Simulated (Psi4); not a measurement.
# MgCl₂: calculation of the molecule and its ions

- system: MgCl₂
- method: EP2/aug-pcseg-0, RHF (Psi4 1.11)

The geometry comes from this level: GFN2-xTB.

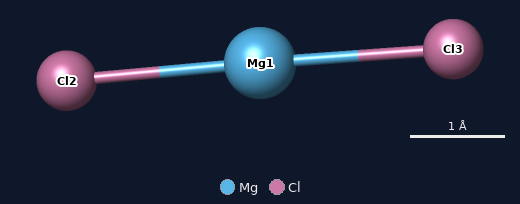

*The input geometry (ball-and-stick view, seen at a tilt; atoms are numbered from 1 in the order of the input). Sticks mark near contacts.*

Bond lengths as drawn: Cl–Mg 2.12 Å.

## The input (input.in)
```
memory 1600 MB

molecule {
  0 1
  Mg    -0.012090    -0.006970    -0.000690
  Cl    -0.010090    -0.016320     2.119970
  Cl     0.022170     0.023290    -2.119290
  units angstrom
  symmetry c1
}

set scf_type df
set ep2_num_ip 4
set ep2_num_ea 0
set s_orthogonalization lowdin

E = energy('ep2/aug-pcseg-0')
print_variables()
```

Command:
```bash
psi4 input.in input.out -n 1
```

## The program's output
```
Psi4 1.11 release

RuntimeError:
Fatal Error: LOWDIN is not a valid choice

Printing out the relevant lines from the Psithon --> Python processed input file:
    """)
    core.IO.set_default_namespace("")
    core.set_global_option("SCF_TYPE", "df")
    core.set_global_option("EP2_NUM_IP", 4)
    core.set_global_option("EP2_NUM_EA", 0)
--> core.set_global_option("S_ORTHOGONALIZATION", "lowdin")
    E = energy('ep2/aug-pcseg-0')
    print_variables()

!----------------------------------------------------------------------------------!
!                                                                                  !
! Fatal Error: LOWDIN is not a valid choice                                        !
!                                                                                  !
!----------------------------------------------------------------------------------!

    Psi4 run time: 0:00:00.07
```

## What the run reported

```tsv
quantity	value
outcome	refused by the program
hardware	1 thread of Intel Xeon @ 2.90GHz (Ice Lake), 192 GiB of memory available, shared host
```

## What went wrong

Some settings of this run were drawn to be unusual or wrong (s_orthogonalization set to lowdin). The program refused the input: “Fatal Error: LOWDIN is not a valid choice”

The Psi4 run behind this (3 atoms in its input) lasted 1.2 s of wall time on one thread of Intel Xeon Platinum 8375C (Ice Lake). The machine was shared with other jobs, which can slow a run.
